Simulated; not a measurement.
# SiO (triplet): trial inputs and their diagnosis

1 input is run for SiO (triplet) as typed; the log has to tell whether the result can be used and what must change.

Method: the settings change from run to run; program: unnamed code, Gaussian basis.

## 1. What is computed

The geometry is a PBE0/def2-TZVP stationary point (not a proven minimum) of the parent state, kept for this charge and spin.

2 atoms, charge 0, spin multiplicity 3.

Atoms are counted from 1 here; the program's logs count them from 0.

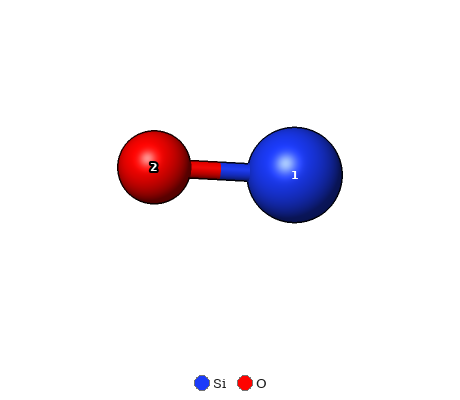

The structure; silicon blue, oxygen red; atoms are numbered from 1 in the order of the file.

## 2. Try 1

in.yaml reads:

```yaml
crystal:
  periodic: [false, false, false]
  atoms:
    - {symbol: Si, position_ang: [0.000000, 0.000000, 0.000000]}
    - {symbol: O, position_ang: [0.000000, 0.000000, 1.508831]}
basis:
  gaussian: {orbitals: "6-31G*"}
magnetization: {spin_polarized: false, initial_magnetization: 3}
correlation: {method: bccd_t, electrons: valence}
output: {forces: true}
```

Run with:

```bash
$ dft run in.yaml --threads 1 --pin off --events-out ev --progress --plain --max-ram 2176MiB
```

Log:

```text
Error: a molecule whose nuclei and cores have a total charge of 22 cannot have a net charge of 0 together with 3 unpaired electrons
```

It took 0.06 s on 1 thread of Intel Xeon 6975P-C, shared host.

**Diagnosis.** The run was refused. The number of unpaired electrons doesn't fit the electron count. Fix: make charge and initial_magnetization agree.

## 3. How the runs ended

| try | level | ended | cause | time |
| --- | --- | --- | --- | --- |
| 1 | BCCD(T) on ROHF/6-31G* | refused | the number of unpaired electrons doesn't fit the electron count | 0.06 s |

1 refused.
